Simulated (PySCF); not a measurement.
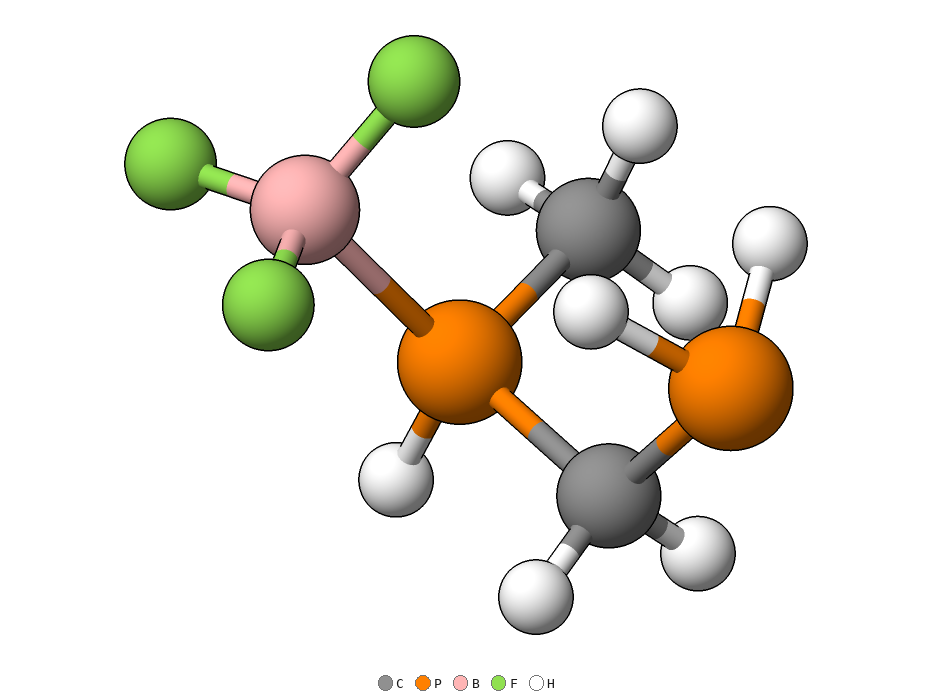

Figure drawn from computed geometries.

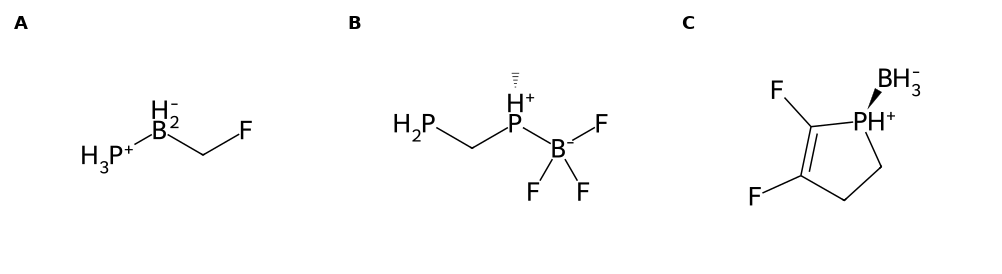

The first picture shows one of the molecules drawn in the second. Which?

Answer. B, `C[P@@H+](CP)[B-](F)(F)F`.

Cost: 3 timed runs behind this (inputs of 11 to 16 atoms) took 19 to 68 s of wall time each, on one thread of various Arm Neoverse and Intel Xeon processors. The hosts were shared, so the times are rough.
